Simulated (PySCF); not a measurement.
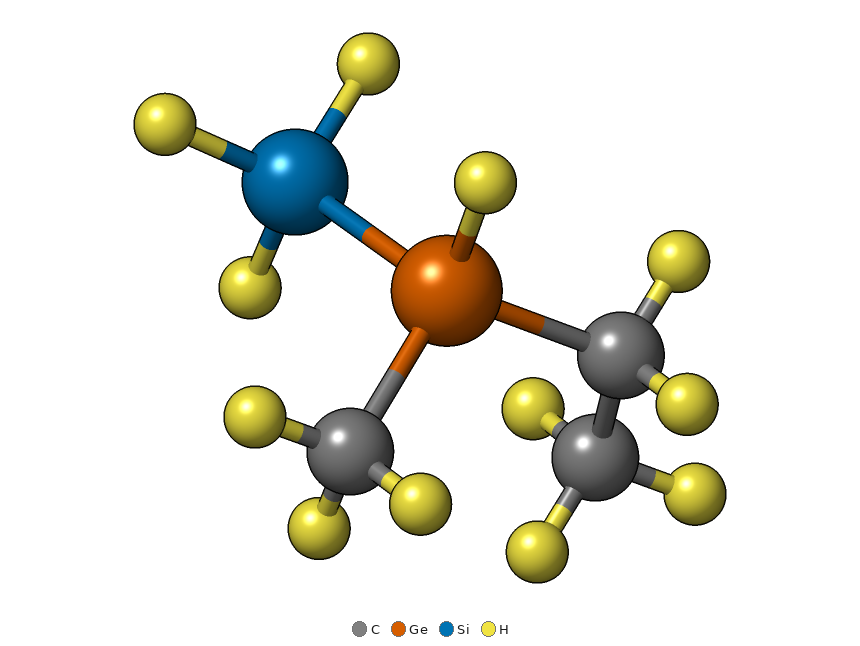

(Drawn from a calculation with PySCF.)

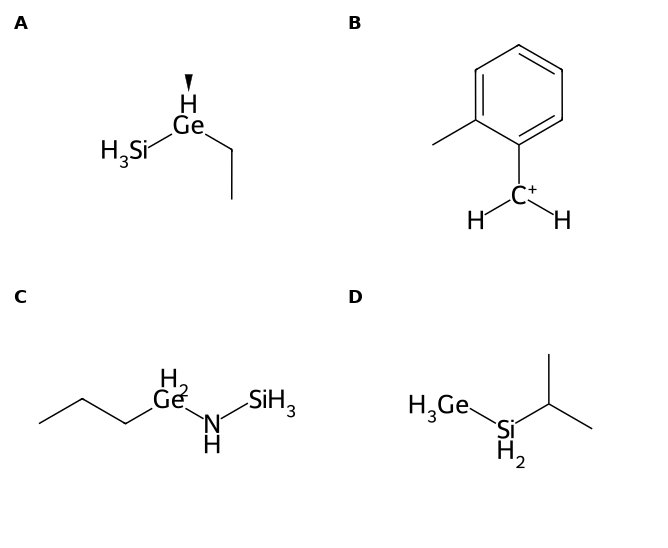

Question: Which structural formula matches the 3D model?

Answer: A, `C[CH2][Ge@H]([CH3])[SiH3]`.

Timing: 4 timed runs behind this (inputs of 17 to 19 atoms) took 80 s to 2.8 min of wall time each, on one thread (processor not recorded).
